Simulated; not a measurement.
# States layer by layer in three layers of blue phosphorene

The density of states of three layers of blue phosphorene, projected onto the atoms of each layer (PBE-D3(BJ), 18 × 18 k-points in the plane). Symbols along the top name the layers, the dashed line is the valence edge. The brightest or darkest 1 % of values share one colour.

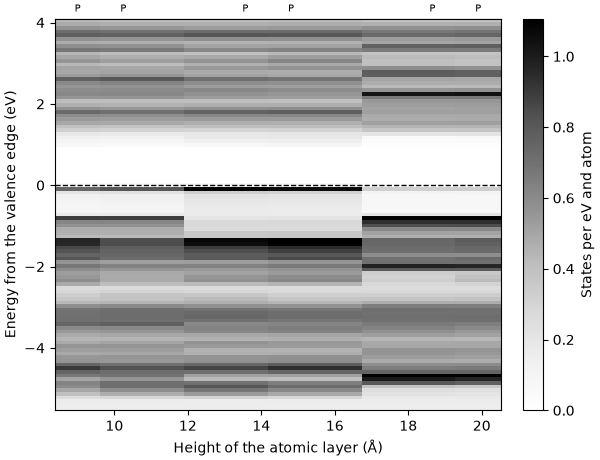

On this mesh of k-points the gap is 0.98 eV, and no layer has states in it. Only some of the empty bands were computed, so the map stops below the last of them and may lack states near its top.

The run (SCF, bands and DOS, PBE-D3(BJ), P, 6 atoms, k-mesh 18×18×1, cutoff 420 eV) took 39 s on 2 threads of Intel Xeon at 2.50GHz (Skylake/Cascade Lake), shared host.
